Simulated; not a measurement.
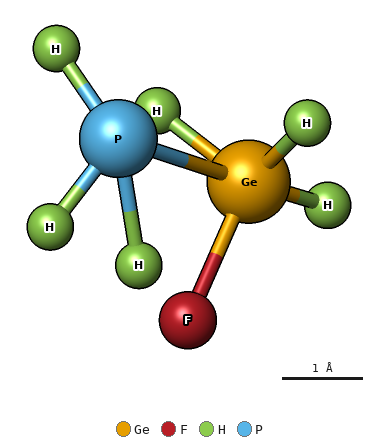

The starting structure (ball-and-stick view, seen at a tilt). Sticks mark near contacts. Bond lengths as drawn: F–Ge 2.03 Å, Ge–H 1.55 Å, Ge–P 2.57 Å and H–P 1.42 to 1.68 Å.

**Geometry relaxation, with input and output: GePH6F**

System: GePH6F.
Method: RKS PBE0/def2-SVPD.

The input holds or restrains some coordinates. It belongs to a series of runs on one base structure; here: pulled along the bonds that form and break, towards end A.

What the program printed:
```
The last accepted step is kept in [file] (removed where the run ends without a failure and the disk answers)
Engine: dft, aarch64-unknown-linux-gnu
Functional definition: PBE0
  parameter a = 0.25
  parameter kappa = 0.804
  parameter beta = 0.06672455060314922
  exchange = (1 - a)*pbe_x(kappa = kappa, mu = beta*pi^2/3) + a*exact_x
  correlation = pbe_c(beta = beta)
1355 factors; integrals over basis functions are off by at most 3.6e-4 eV
mean field evaluation 1: about -68590.9123 eV, gradient 3.0e1 eV
mean field evaluation 2: about -68589.1848 eV, gradient 4.6e1 eV
mean field evaluation 4: about -68592.3755 eV, gradient 1.5e0 eV
mean field evaluation 8: about -68592.3872 eV, gradient 8.8e-2 eV
mean field evaluation 16: about -68592.3872 eV, gradient 1.3e-5 eV
mean field -68592.38717039 eV, -2520.7237349220 hartree, gradient 1.3e-5 eV, S^2 0.000000; 0 other end points of the search recorded, 0 dependent functions left out
the calculation of the forces begins
reference -68592.38720513 eV, -2520.7237361985 hartree; 31, 31 occupied and 102, 102 virtual orbitals, 1355 factors
relax step   1: F+E_penalty+E_count = -68592.38717039 eV  Δ(F+E_penalty+E_count) = +0.000e0 eV  max|allowed force component| = 2.618e0 eV/Å  E_restraint = 27.67385473 eV  max|allowed force component, restraints' pulls added| = 3.152e1 eV/Å  Δτ_max = 0.0000 Å  (27 SCF iters, accepted)
  distance Ge 0 - P 5 = 2.5700 Å
  distance H 8 - F 1 = 1.1995 Å
  distance Ge 0 - F 1 = 2.0300 Å
  distance H 8 - P 5 = 1.6753 Å
these checks for a lower state are left out or cut short: starts, cluster_reference, orbital_swaps, neighbouring_geometries, increment
1355 factors; integrals over basis functions are off by at most 5.1e-4 eV
mean field -68592.82389969 eV, -2520.7397844278 hartree, gradient 1.7e-5 eV, S^2 0.000000; 0 other end points of the search recorded, 0 dependent functions left out
[... from here on the field's lines of each further geometry are left out, up to the last ...]
relax step   2: F+E_penalty+E_count = -68592.82389969 eV  Δ(F+E_penalty+E_count) = -4.367e-1 eV  max|allowed force component| = 3.562e0 eV/Å  E_restraint = 12.85503474 eV  max|allowed force component, restraints' pulls added| = 2.312e1 eV/Å  Δτ_max = 0.1948 Å  (33 SCF iters, accepted)
relax step   3: F+E_penalty+E_count = -68593.49616771 eV  Δ(F+E_penalty+E_count) = -6.723e-1 eV  max|allowed force component| = 4.803e0 eV/Å  E_restraint = 3.47256640 eV  max|allowed force component, restraints' pulls added| = 9.825e0 eV/Å  Δτ_max = 0.1949 Å  (29 SCF iters, accepted)
relax step   4: F+E_penalty+E_count = -68594.60112277 eV  Δ(F+E_penalty+E_count) = -1.105e0 eV  max|allowed force component| = 3.353e0 eV/Å  E_restraint = 0.36345928 eV  max|allowed force component, restraints' pulls added| = 3.004e0 eV/Å  Δτ_max = 0.1948 Å  (27 SCF iters, accepted)
relax step   5: F+E_penalty+E_count = -68595.63503572 eV  Δ(F+E_penalty+E_count) = -1.034e0 eV  max|allowed force component| = 1.530e0 eV/Å  E_restraint = 0.06628226 eV  max|allowed force component, restraints' pulls added| = 1.648e0 eV/Å  Δτ_max = 0.1950 Å  (27 SCF iters, accepted)
relax step   6: F+E_penalty+E_count = -68596.12100279 eV  Δ(F+E_penalty+E_count) = -4.860e-1 eV  max|allowed force component| = 1.405e0 eV/Å  E_restraint = 0.04479502 eV  max|allowed force component, restraints' pulls added| = 1.410e0 eV/Å  Δτ_max = 0.1949 Å  (28 SCF iters, accepted)
relax step   7: F+E_penalty+E_count = -68596.30618313 eV  Δ(F+E_penalty+E_count) = -1.852e-1 eV  max|allowed force component| = 1.423e0 eV/Å  E_restraint = 0.03675412 eV  max|allowed force component, restraints' pulls added| = 5.418e-1 eV/Å  Δτ_max = 0.1975 Å  (27 SCF iters, accepted)
relax step   8: F+E_penalty+E_count = -68596.36554058 eV  Δ(F+E_penalty+E_count) = -5.936e-2 eV  max|allowed force component| = 1.388e0 eV/Å  E_restraint = 0.03188572 eV  max|allowed force component, restraints' pulls added| = 2.566e-1 eV/Å  Δτ_max = 0.1998 Å  (28 SCF iters, accepted)
relax step   9: F+E_penalty+E_count = -68596.39548582 eV  Δ(F+E_penalty+E_count) = -2.995e-2 eV  max|allowed force component| = 1.393e0 eV/Å  E_restraint = 0.02927702 eV  max|allowed force component, restraints' pulls added| = 1.428e-1 eV/Å  Δτ_max = 0.1999 Å  (28 SCF iters, accepted)
relax step  10: F+E_penalty+E_count = -68596.40581644 eV  Δ(F+E_penalty+E_count) = -1.033e-2 eV  max|allowed force component| = 1.320e0 eV/Å  E_restraint = 0.04371836 eV  max|allowed force component, restraints' pulls added| = 7.035e-1 eV/Å  Δτ_max = 0.1940 Å  (27 SCF iters, rejected (line search))
the calculation of the forces begins
reference -68596.40591545 eV, -2520.8714210787 hartree; 31, 31 occupied and 102, 102 virtual orbitals, 1355 factors
relax step  11: F+E_penalty+E_count = -68596.40588041 eV  Δ(F+E_penalty+E_count) = -1.039e-2 eV  max|allowed force component| = 1.335e0 eV/Å  E_restraint = 0.02860392 eV  max|allowed force component, restraints' pulls added| = 1.082e-1 eV/Å  Δτ_max = 0.0941 Å  (27 SCF iters, accepted)
  distance Ge 0 - P 5 = 3.4810 Å
  distance H 8 - F 1 = 2.1230 Å
  distance Ge 0 - F 1 = 1.7221 Å
  distance H 8 - P 5 = 1.4228 Å
1355 factors; integrals over basis functions are off by at most 5.4e-4 eV
mean field evaluation 96: about -68596.4059 eV, gradient 1.4e-2 eV
```

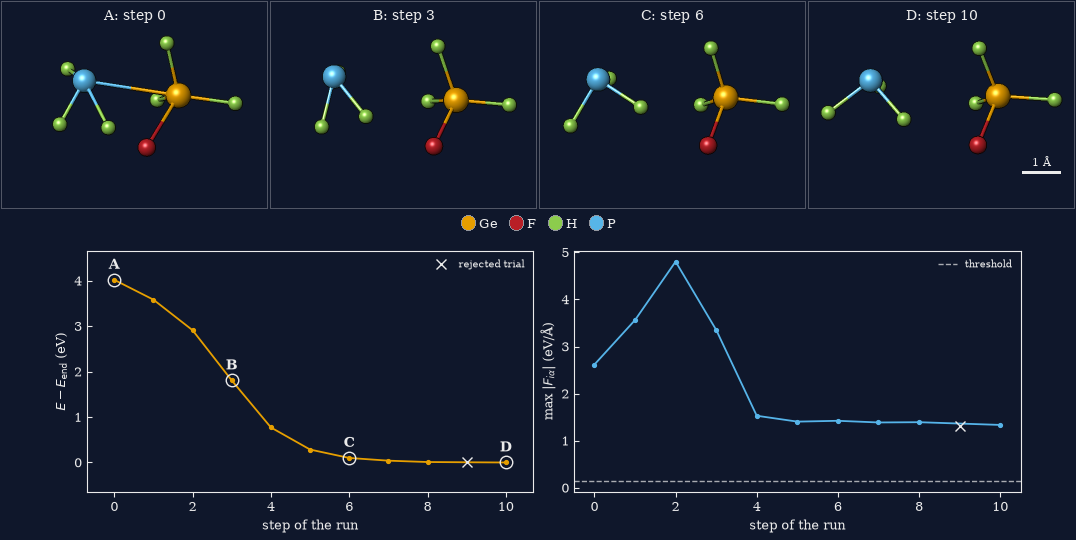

Frames of the restrained relaxation (ball-and-stick view, seen at a tilt) above the curves, on which the letters mark them (the first geometry is step 0 here and step 1 in the log).

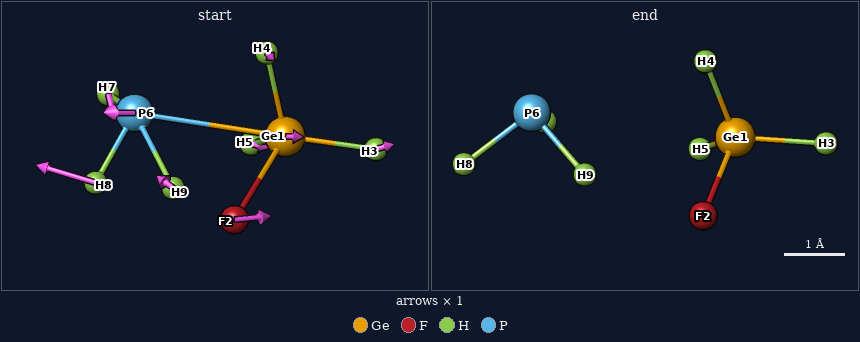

Before (left) and after (right) the restrained relaxation, at one scale (ball-and-stick view, seen at a tilt). The pink arrows give the displacements, at true length. H8 moves most after the best rigid fit: 1.09 Å. By element the largest moves are H 1.09 Å, F 0.71 Å, P 0.65 Å, Ge 0.34 Å. Distances before and after: Ge1–P6 2.570 → 3.481 Å, Ge1–F2 2.030 → 1.722 Å, P6–H9 1.675 → 1.423 Å, Ge1–H4 1.549 → 1.533 Å. Bonds break: Ge1–P6 (2.57 → 3.48 Å). Among the angles that change: H7–P6–H9 141.2° → 93.9°, H8–P6–H9 52.2° → 93.4°, H7–P6–H8 109.4° → 92.9°. Over 10 geometry steps the energy falls by 4.019 eV. Largest force component: 2.6 eV/Å at the start, 1.3 eV/Å at the end. The line search rejected the trial step at point 9 (counted from 0) and went back. (Atoms are counted from 1 in the order of the input.)

```
mean field -68596.40588041 eV, -2520.8714197913 hartree, gradient 1.5e-5 eV, S^2 0.000000; 1 other end points of the search recorded, 0 dependent functions left out
the calculation of the forces begins
reference -68596.40591545 eV, -2520.8714210787 hartree; 31, 31 occupied and 102, 102 virtual orbitals, 1355 factors
Total energy: -68596.40591545 eV, -2520.8714210787 hartree
Atom 0 at     0.302916     0.012627    -0.151373 Å, force     0.181504     0.041141    -1.335440 eV/Å
Atom 1 at     0.504512    -0.061607     1.557247 Å, force     0.301467    -0.049025     1.170709 eV/Å
Atom 2 at     1.726905     0.127722    -0.716880 Å, force    -0.040803     0.005022     0.000293 eV/Å
Atom 3 at    -0.551351     1.249516    -0.450054 Å, force     0.000218     0.005976     0.001848 eV/Å
Atom 4 at    -0.382134    -1.293070    -0.570270 Å, force     0.004941    -0.005300     0.001743 eV/Å
Atom 5 at    -2.891653     0.180515     1.221065 Å, force    -0.421803    -0.070122     0.132495 eV/Å
Atom 6 at    -2.854364    -1.005211     0.422170 Å, force     0.001580     0.035064     0.029244 eV/Å
Atom 7 at    -3.575822    -0.478655     2.296555 Å, force     0.054032     0.084085    -0.108246 eV/Å
Atom 8 at    -1.605909    -0.043938     1.787441 Å, force    -0.081137    -0.046840     0.107355 eV/Å
Dipole moment:     0.021789    -0.095567    -0.355885 e Å
```

Trajectory as extended XYZ (Å, eV, eV/Å), 11 frames, from step=1 to step=11:
```
9
Properties=species:S:1:pos:R:3:forces:R:3 step=1 energy=-68592.38717
Ge    0.0000    0.0000    0.0000   -1.0969  -0.0989  -1.2109
F     0.0000    0.0000    2.0300    0.1535   0.2756  -0.2988
H     1.4616    0.0000   -0.5162    0.2775  -0.0625   1.0608
H    -0.7300    1.2648   -0.5162    0.8425   0.0780  -0.2199
H    -0.7300   -1.2648   -0.5162    0.9545  -0.0994  -0.4173
P    -2.4389    0.0000    0.8104   -2.1581   2.6182   0.6503
H    -3.2053   -0.8853    0.0071    0.6449  -1.1087   0.5777
H    -2.4887   -0.4268    2.1638   -1.3010  -0.6455   0.6280
H    -1.1956    0.0000    1.9332    1.6832  -0.9568  -0.7698
9
Properties=species:S:1:pos:R:3:forces:R:3 step=2 energy=-68592.82390
Ge    0.1386   -0.0007    0.0043   -3.5618   0.1545   0.3867
F     0.1302    0.0033    1.9535    0.9342   0.0770  -1.6992
H     1.4883   -0.0006   -0.5109    2.0809  -0.0549   0.0662
H    -0.7118    1.2570   -0.5149    1.1254  -0.5946   0.3801
H    -0.7105   -1.2572   -0.5175    1.0941   0.5558   0.4079
P    -2.6071    0.0399    0.9002   -1.1748   3.2310   0.4850
H    -3.2022   -0.9014    0.0141    0.9981  -1.2734   0.5791
H    -2.5087   -0.4414    2.1904   -1.8882  -1.2690   1.6379
H    -1.3437   -0.0108    1.8769    0.3922  -0.8265  -2.2437
9
Properties=species:S:1:pos:R:3:forces:R:3 step=3 energy=-68593.49617
Ge    0.2337   -0.0019    0.0303   -4.8029   0.1828   0.0975
F     0.2982    0.0061    1.8549    0.5341  -0.0259  -1.1671
H     1.5277   -0.0013   -0.5176    2.9347  -0.0438  -0.6518
H    -0.6942    1.2429   -0.5021    1.3003  -0.8215   0.6150
H    -0.6953   -1.2438   -0.5015    1.2581   0.7648   0.6731
P    -2.7504    0.0905    0.9727   -1.3335   2.6137  -0.0867
H    -3.1803   -0.9185    0.0239    1.2411  -0.7045   0.8623
H    -2.5442   -0.4643    2.2172   -2.1364  -1.6824   1.8952
H    -1.5221   -0.0217    1.8181    1.0044  -0.2832  -2.2375
9
Properties=species:S:1:pos:R:3:forces:R:3 step=4 energy=-68594.60112
Ge    0.2711   -0.0048    0.0226   -3.3532   0.1553  -1.6323
F     0.4124    0.0062    1.7505    0.2675  -0.0376   0.7438
H     1.6018   -0.0023   -0.5403    1.8186  -0.0293  -0.4834
H    -0.6478    1.2202   -0.4768    1.0099  -0.5369   0.4877
H    -0.6511   -1.2241   -0.4735    0.9845   0.4680   0.5360
P    -2.9136    0.1571    1.0556   -0.6637   0.7226   0.0583
H    -3.1257   -0.9273    0.0640    0.9183   0.2236   1.1617
H    -2.6434   -0.5246    2.2649   -1.9793  -1.3011   0.9712
H    -1.6305   -0.0125    1.7288    0.9974   0.3354  -1.8430
9
Properties=species:S:1:pos:R:3:forces:R:3 step=5 energy=-68595.63504
Ge    0.2502   -0.0019   -0.0147   -0.9185   0.0248  -1.5015
F     0.4682    0.0003    1.6996    0.1352  -0.0128   0.9807
H     1.6495   -0.0031   -0.5593    0.5760  -0.0090  -0.1970
H    -0.5931    1.2218   -0.4549    0.3897  -0.0057   0.1801
H    -0.5947   -1.2282   -0.4469    0.4018   0.0066   0.2139
P    -3.0001    0.1916    1.1278    0.4482  -0.6232   0.6045
H    -3.0669   -0.9151    0.1432    0.3919   0.5336   0.9318
H    -2.8116   -0.6122    2.3104   -1.5301  -0.4834   0.0580
H    -1.6283    0.0347    1.5907    0.1058   0.5691  -1.2705
9
Properties=species:S:1:pos:R:3:forces:R:3 step=6 energy=-68596.12100
Ge    0.2454   -0.0004   -0.0374    0.0288  -0.0464  -1.4054
F     0.5067   -0.0028    1.6699    0.0947   0.0073   1.0549
H     1.6718   -0.0037   -0.5764    0.1398   0.0050  -0.1461
H    -0.5605    1.2394   -0.4444    0.1521   0.1215   0.0666
H    -0.5606   -1.2445   -0.4346    0.1718  -0.0977   0.0854
P    -3.0083    0.1860    1.1818    0.3985  -0.8086   0.7277
H    -3.0351   -0.9034    0.2044    0.1881   0.4169   0.5881
H    -2.9883   -0.6869    2.3447   -0.8206   0.0770  -0.3998
H    -1.5980    0.1042    1.4879   -0.3530   0.3251  -0.5715
9
Properties=species:S:1:pos:R:3:forces:R:3 step=7 energy=-68596.30618
Ge    0.2490    0.0001   -0.0650    0.3505  -0.0547  -1.4231
F     0.5179   -0.0012    1.6382    0.1452   0.0136   1.1492
H     1.6792   -0.0012   -0.6194    0.0058   0.0087  -0.1011
H    -0.5193    1.2715   -0.4463    0.0189   0.0135   0.0350
H    -0.5175   -1.2748   -0.4352    0.0446  -0.0062   0.0308
P    -2.9899    0.1745    1.2272   -0.3358  -0.5072   0.6186
H    -2.9776   -0.8947    0.2658    0.0849   0.1473   0.1721
H    -3.1803   -0.7325    2.3528   -0.1445   0.3500  -0.4795
H    -1.5885    0.1462    1.4777   -0.1696   0.0349  -0.0021
9
Properties=species:S:1:pos:R:3:forces:R:3 step=8 energy=-68596.36554
Ge    0.2740    0.0153   -0.0925    0.1098  -0.0923  -1.3877
F     0.5313    0.0253    1.6099    0.3387   0.0213   1.1789
H     1.6719   -0.0082   -0.7250    0.0188   0.0248   0.0210
H    -0.4993    1.2943   -0.4330   -0.0053   0.0035  -0.0180
H    -0.5152   -1.2624   -0.4037    0.0565   0.0207  -0.0405
P    -2.9546    0.1643    1.2215   -0.3493  -0.0485   0.2608
H    -2.8758   -0.9212    0.2993    0.0066  -0.0155   0.0083
H    -3.3670   -0.6846    2.3006   -0.0766   0.0853  -0.1051
H    -1.5921    0.0651    1.6189   -0.0991   0.0008   0.0823
9
Properties=species:S:1:pos:R:3:forces:R:3 step=9 energy=-68596.39549
Ge    0.2886    0.0065   -0.1267    0.2219   0.0586  -1.3933
F     0.5237   -0.0417    1.5781    0.2826  -0.0474   1.1815
H     1.7048    0.0965   -0.7162   -0.0307   0.0020   0.0007
H    -0.5435    1.2575   -0.4331   -0.0145  -0.0152   0.0034
H    -0.4141   -1.2950   -0.5274   -0.0042  -0.0026   0.0200
P    -2.9197    0.1816    1.2157   -0.3264  -0.0570   0.1476
H    -2.8632   -0.9784    0.3829   -0.0080   0.0200   0.0175
H    -3.5053   -0.5402    2.3056   -0.0059   0.0641  -0.0772
H    -1.5983    0.0011    1.7169   -0.1149  -0.0226   0.0997
9
Properties=species:S:1:pos:R:3:forces:R:3 step=10 energy=-68596.40582 accepted=F
Ge    0.3166    0.0196   -0.1671    0.1502   0.0733  -1.3205
F     0.5135   -0.0599    1.5417    0.3178  -0.0596   1.1722
H     1.7383    0.1494   -0.7382   -0.0564   0.0010   0.0172
H    -0.5522    1.2500   -0.4518    0.0138   0.0008  -0.0118
H    -0.3597   -1.2898   -0.5879    0.0026  -0.0126  -0.0044
P    -2.8736    0.1802    1.2167   -0.2097  -0.3675   0.5048
H    -2.8475   -1.0319    0.4521   -0.0624   0.0838   0.0453
H    -3.6554   -0.4190    2.2864    0.2922   0.2059  -0.3748
H    -1.6069   -0.1107    1.8440   -0.4481   0.0749  -0.0280
9
Properties=species:S:1:pos:R:3:forces:R:3 step=11 energy=-68596.40588
Ge    0.3029    0.0126   -0.1514    0.1815   0.0411  -1.3354
F     0.5045   -0.0616    1.5572    0.3015  -0.0490   1.1707
H     1.7269    0.1277   -0.7169   -0.0408   0.0050   0.0003
H    -0.5514    1.2495   -0.4501    0.0002   0.0060   0.0018
H    -0.3821   -1.2931   -0.5703    0.0049  -0.0053   0.0017
P    -2.8917    0.1805    1.2211   -0.4218  -0.0701   0.1325
H    -2.8544   -1.0052    0.4222    0.0016   0.0351   0.0292
H    -3.5758   -0.4787    2.2966    0.0540   0.0841  -0.1082
H    -1.6059   -0.0439    1.7874   -0.0811  -0.0468   0.1074
```

The run was set up as follows.

Input:
```yaml
crystal:
  periodic: [false, false, false]
  atoms:
    - { symbol: Ge, position_ang: [0.0, 0.0, 0.0] }
    - { symbol: F, position_ang: [0.0, 0.0, 2.03] }
    - { symbol: H, position_ang: [1.4616, 0.0, -0.5162] }
    - { symbol: H, position_ang: [-0.73, 1.2648, -0.5162] }
    - { symbol: H, position_ang: [-0.73, -1.2648, -0.5162] }
    - { symbol: P, position_ang: [-2.4389, 0.0, 0.8104] }
    - { symbol: H, position_ang: [-3.2053, -0.8853, 0.0071] }
    - { symbol: H, position_ang: [-2.4887, -0.4268, 2.1638] }
    - { symbol: H, position_ang: [-1.1956, 0.0, 1.9332] }
basis:
  gaussian: { orbitals: def2-SVPD }
hamiltonian:
  xc: pbe0
relax:
  f_tol: 0.15
  max_steps: 25
  restrain:
    - { distance: [0, 5], at: 3.47, k: 30.0 }
    - { distance: [8, 1], at: 2.12, k: 30.0 }
    - { distance: [0, 1], at: 1.68, k: 30.0 }
    - { distance: [8, 5], at: 1.42, k: 30.0 }
```

Command:
```bash
dft run input.yaml --threads 4 --pin off --max-ram 5120MiB --backend cpu --events-out ev --progress --plain --runs-dir out
```

Results in brief:

- outcome: converged under the restraints of the input
- total energy: −68596.4059 eV
- mean-field energy: −68596.4059 eV
- largest force (length of the vector) at the end, held atoms and coordinates included: 1.348 eV/Å
- hardware: 4 threads of Arm Neoverse V1, 24 GiB of memory available, shared host
- wall time: 26 s (CPU time 96 s)
- peak memory: 0.34 GiB
